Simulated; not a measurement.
## SiH₄O: geometry relaxation

- system: SiH₄O
- method: PBE0/def2-SVP, RKS

The geometry comes from this level: PBE0-D4/def2-TZVP. Figures and captions count atoms from 1; the log counts them from 0 in places.

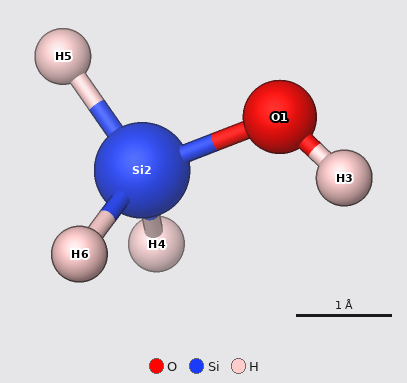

*The input geometry (ball-and-stick view, seen at a tilt; atoms are numbered from 1 in the order of the input).*

Bond lengths as drawn: H–O 0.96 Å, H–Si 1.48 to 1.49 Å and O–Si 1.65 Å.

Summary:

```json
{"quantity": "outcome", "value": "converged"}
{"quantity": "total energy", "value": "−366.783470 hartree"}
{"quantity": "basis functions", "value": "52"}
{"quantity": "largest force", "value": "0.011 eV/Å"}
{"quantity": "SCF solution under orbital rotations", "value": "stable"}
{"quantity": "dipole moment", "value": "1.40 D"}
{"quantity": "hardware", "value": "1 thread of Arm Neoverse V2, 24 GiB of memory available, shared host"}
{"quantity": "wall time", "value": "5.1 s"}
{"quantity": "peak memory", "value": "0.1 GiB"}
```

Input file:
```yaml
crystal:
  periodic: [false, false, false]
  atoms:
    - {symbol: O, position_ang: [0.636700, -1.030300, 0.419000]}
    - {symbol: Si, position_ang: [-0.035700, 0.346500, -0.187000]}
    - {symbol: H, position_ang: [0.069100, -1.629200, 0.904700]}
    - {symbol: H, position_ang: [-1.128300, 0.045700, -1.152800]}
    - {symbol: H, position_ang: [1.060500, 1.064900, -0.875600]}
    - {symbol: H, position_ang: [-0.602300, 1.202400, 0.891700]}
basis:
  gaussian: {orbitals: def2-SVP}
relax: {}
hamiltonian: {xc: pbe0}
magnetization: {spin_polarized: false}
```

Command:
```bash
dft run job.yaml --threads 1 --pin off --max-ram 3480MiB --events-out events.jsonl --progress --plain --runs-dir runs
```

Output:
```
The last accepted step is kept in runs//last_step.txt (removed where the run ends without a failure and the disk answers)
Functional definition: PBE0
  name "PBE0"
  parameter a = 0.25
  parameter kappa = 0.804
  parameter beta = 0.06672455060314922
  exchange = (1 - a)*pbe_x(kappa = kappa, mu = beta*pi^2/3) + a*exact_x
  correlation = pbe_c(beta = beta)
533 factors; integrals over basis functions are off by at most 2.5e-4 eV
mean field evaluation 1: about -9977.3970 eV, gradient 4.4e1 eV
mean field evaluation 2: about -9972.0284 eV, gradient 6.9e1 eV
mean field evaluation 4: about -9980.6773 eV, gradient 6.2e-1 eV
mean field evaluation 8: about -9980.6787 eV, gradient 2.0e-3 eV
mean field -9980.67867523 eV, -366.7831761679 hartree, gradient 4.9e-5 eV, S^2 0.000000; 0 other end points of the search recorded, 0 dependent functions left out
the calculation of the forces begins
reference -9980.67869648 eV, -366.7831769485 hartree; 13, 13 occupied and 39, 39 virtual orbitals, 533 factors
relax step   1: F+E_penalty+E_count = -9980.67867523 eV  Δ(F+E_penalty+E_count) = +0.000e0 eV  max|allowed force component| = 3.909e-1 eV/Å  Δτ_max = 0.0000 Å  (20 SCF iters, accepted)
these checks for a lower state are left out or cut short: starts, cluster_reference, orbital_swaps, neighbouring_geometries, increment
533 factors; integrals over basis functions are off by at most 2.5e-4 eV
mean field evaluation 16: about -9980.6850 eV, gradient 7.8e-6 eV
mean field -9980.68496753 eV, -366.7834074054 hartree, gradient 1.2e-5 eV, S^2 0.000000; 0 other end points of the search recorded, 0 dependent functions left out
the calculation of the forces begins
reference -9980.68498880 eV, -366.7834081873 hartree; 13, 13 occupied and 39, 39 virtual orbitals, 533 factors
relax step   2: F+E_penalty+E_count = -9980.68496753 eV  Δ(F+E_penalty+E_count) = -6.292e-3 eV  max|allowed force component| = 2.217e-1 eV/Å  Δτ_max = 0.0131 Å  (22 SCF iters, accepted)
these checks for a lower state are left out or cut short: starts, cluster_reference, orbital_swaps, neighbouring_geometries, increment
533 factors; integrals over basis functions are off by at most 2.5e-4 eV
mean field -9980.68638710 eV, -366.7834595739 hartree, gradient 1.1e-5 eV, S^2 0.000000; 0 other end points of the search recorded, 0 dependent functions left out
the calculation of the forces begins
reference -9980.68640837 eV, -366.7834603555 hartree; 13, 13 occupied and 39, 39 virtual orbitals, 533 factors
relax step   3: F+E_penalty+E_count = -9980.68638710 eV  Δ(F+E_penalty+E_count) = -1.420e-3 eV  max|allowed force component| = 5.414e-2 eV/Å  Δτ_max = 0.0048 Å  (22 SCF iters, accepted)
these checks for a lower state are left out or cut short: starts, cluster_reference, orbital_swaps, neighbouring_geometries, increment
533 factors; integrals over basis functions are off by at most 2.5e-4 eV
mean field -9980.68652470 eV, -366.7834646303 hartree, gradient 1.1e-5 eV, S^2 0.000000; 0 other end points of the search recorded, 0 dependent functions left out
the calculation of the forces begins
reference -9980.68654594 eV, -366.7834654110 hartree; 13, 13 occupied and 39, 39 virtual orbitals, 533 factors
relax step   4: F+E_penalty+E_count = -9980.68652470 eV  Δ(F+E_penalty+E_count) = -1.376e-4 eV  max|allowed force component| = 6.997e-2 eV/Å  Δτ_max = 0.0079 Å  (22 SCF iters, accepted)
these checks for a lower state are left out or cut short: starts, cluster_reference, orbital_swaps, neighbouring_geometries, increment
533 factors; integrals over basis functions are off by at most 2.5e-4 eV
mean field -9980.68665795 eV, -366.7834695273 hartree, gradient 7.3e-5 eV, S^2 0.000000; 0 other end points of the search recorded, 0 dependent functions left out
the calculation of the forces begins
reference -9980.68667919 eV, -366.7834703077 hartree; 13, 13 occupied and 39, 39 virtual orbitals, 533 factors
relax step   5: F+E_penalty+E_count = -9980.68665795 eV  Δ(F+E_penalty+E_count) = -1.333e-4 eV  max|allowed force component| = 7.321e-3 eV/Å  Δτ_max = 0.0018 Å  (17 SCF iters, accepted)
533 factors; integrals over basis functions are off by at most 2.5e-4 eV
mean field evaluation 32: about -9980.6860 eV, gradient 1.7e-2 eV
```

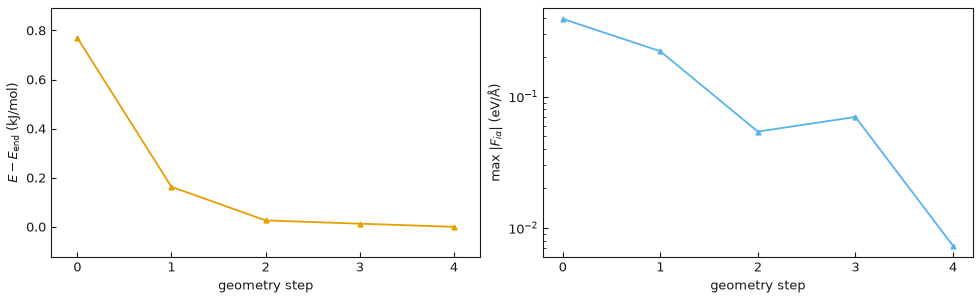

*Progress of the relaxation, step by step (the first geometry is step 0 here and step 1 in the log).*

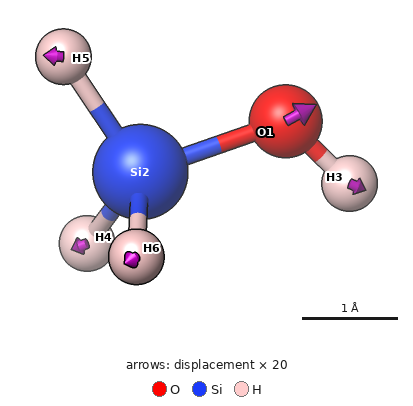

*The starting structure with the displacements as pink arrows, magnified 20 times (ball-and-stick view, seen at a tilt). The two geometries are laid on each other by the best rigid fit.*

Over 4 geometry steps the energy falls by 0.77 kJ/mol. Largest force component: 0.39 eV/Å at the start, 0.0073 eV/Å at the end. The atom that moves furthest after the best rigid fit is O1 (0.019 Å). Largest moves by element: O 0.019 Å, H 0.011 Å, Si 0.001 Å. Among the contacts that change: O1–Si2 1.648 → 1.666 Å, Si2–H4 1.489 → 1.498 Å, Si2–H5 1.481 → 1.487 Å. (Atoms are counted from 1 in the order of the input.)

```
mean field -9980.68665795 eV, -366.7834695273 hartree, gradient 7.3e-5 eV, S^2 0.000000; 1 other end points of the search recorded, 0 dependent functions left out
the calculation of the forces begins
reference -9980.68667919 eV, -366.7834703077 hartree; 13, 13 occupied and 39, 39 virtual orbitals, 533 factors
Total energy: -9980.68667919 eV, -366.7834703077 hartree
Atom 0 at     0.647355    -1.045385     0.424931 Å, force     0.006840     0.005355    -0.004786 eV/Å
Atom 1 at    -0.034574     0.345810    -0.186872 Å, force     0.001697     0.000632    -0.000683 eV/Å
Atom 2 at     0.066288    -1.637409     0.909873 Å, force    -0.007321    -0.006731     0.005639 eV/Å
Atom 3 at    -1.133833     0.050105    -1.160044 Å, force     0.000406     0.000598     0.001213 eV/Å
Atom 4 at     1.060227     1.074879    -0.881144 Å, force    -0.001358     0.000858    -0.000205 eV/Å
Atom 5 at    -0.605464     1.212000     0.893255 Å, force    -0.000264    -0.000713    -0.001178 eV/Å
Dipole moment:    -0.249647    -0.092300     0.116601 e Å
```

Trajectory as extended XYZ (Å, eV, eV/Å), 5 frames, from step=1 to step=5:
```
6
Properties=species:S:1:pos:R:3:forces:R:3 step=1 energy=-9980.67867
O     0.6367   -1.0303    0.4190    0.3373  -0.3909   0.1344
Si   -0.0357    0.3465   -0.1870   -0.1173   0.2722  -0.1232
H     0.0691   -1.6292    0.9047   -0.0970  -0.1096   0.0870
H    -1.1283    0.0457   -1.1528   -0.1253   0.0055  -0.1170
H     1.0605    1.0649   -0.8756    0.0728   0.0984  -0.0743
H    -0.6023    1.2024    0.8917   -0.0705   0.1243   0.0930
6
Properties=species:S:1:pos:R:3:forces:R:3 step=2 energy=-9980.68497
O     0.6408   -1.0404    0.4237    0.1627  -0.2201   0.0827
Si   -0.0340    0.3433   -0.1856   -0.1138   0.2217  -0.0958
H     0.0715   -1.6406    0.9105   -0.0367  -0.0172   0.0191
H    -1.1322    0.0528   -1.1590   -0.0253  -0.0115  -0.0226
H     1.0588    1.0728   -0.8796    0.0251   0.0097  -0.0120
H    -0.6049    1.2122    0.8900   -0.0120   0.0175   0.0286
6
Properties=species:S:1:pos:R:3:forces:R:3 step=3 energy=-9980.68639
O     0.6432   -1.0443    0.4253    0.0541  -0.0506   0.0147
Si   -0.0350    0.3457   -0.1867   -0.0422   0.0484  -0.0165
H     0.0718   -1.6439    0.9122   -0.0202   0.0178  -0.0050
H    -1.1343    0.0532   -1.1614    0.0056  -0.0019   0.0055
H     1.0605    1.0745   -0.8810   -0.0008  -0.0071   0.0043
H    -0.6061    1.2148    0.8916    0.0035  -0.0066  -0.0030
6
Properties=species:S:1:pos:R:3:forces:R:3 step=4 energy=-9980.68652
O     0.6463   -1.0459    0.4255    0.0700   0.0178  -0.0280
Si   -0.0337    0.3443   -0.1863   -0.0300   0.0532  -0.0224
H     0.0671   -1.6379    0.9100   -0.0508  -0.0503   0.0415
H    -1.1333    0.0513   -1.1600    0.0023  -0.0066   0.0027
H     1.0590    1.0759   -0.8814    0.0060  -0.0078   0.0029
H    -0.6053    1.2124    0.8921    0.0025  -0.0062   0.0033
6
Properties=species:S:1:pos:R:3:forces:R:3 step=5 energy=-9980.68666
O     0.6474   -1.0454    0.4249    0.0068   0.0054  -0.0048
Si   -0.0346    0.3458   -0.1869    0.0017   0.0006  -0.0007
H     0.0663   -1.6374    0.9099   -0.0073  -0.0067   0.0056
H    -1.1338    0.0501   -1.1600    0.0004   0.0006   0.0012
H     1.0602    1.0749   -0.8811   -0.0014   0.0009  -0.0002
H    -0.6055    1.2120    0.8933   -0.0003  -0.0007  -0.0012
```

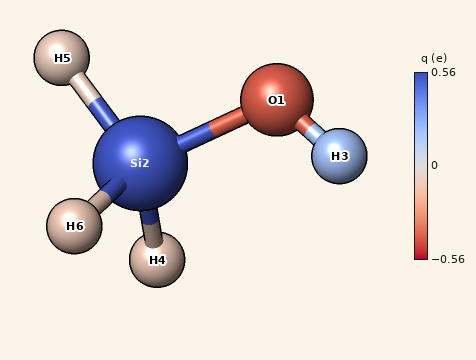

*Mulliken charges, as the colour of each atom (ball-and-stick view, seen at a tilt; atoms are numbered from 1 in the order of the input).*

By element: O −0.42, Si +0.53 and H −0.11 to +0.20 e.
